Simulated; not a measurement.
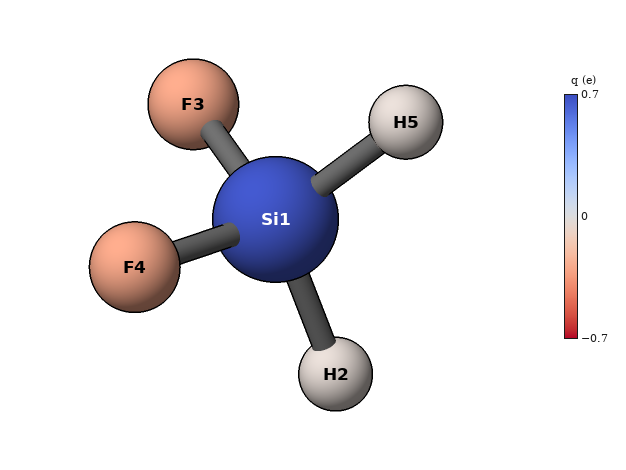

Atoms are coloured by their Mulliken charges. The computed structure is the end point of a PBE0-D4/def2-TZVP optimisation. Properties computed with RKS PBE0-D4/def2-TZVP.

Give the Mulliken charges atom by atom.

```json
{"atom": "Si1", "value (e)": "0.66"}
{"atom": "H2", "value (e)": "−0.03"}
{"atom": "F3", "value (e)": "−0.30"}
{"atom": "F4", "value (e)": "−0.30"}
{"atom": "H5", "value (e)": "−0.03"}
```

Mulliken values depend strongly on the basis set and can even reverse the polarity of a bond.

Cost: the PBE0-D4/def2-TZVP relaxation behind this (5 atoms in its input) took 3.5 s (wall time) on 4 threads of Arm Neoverse V1. The host was shared with other jobs. The program was a development build.
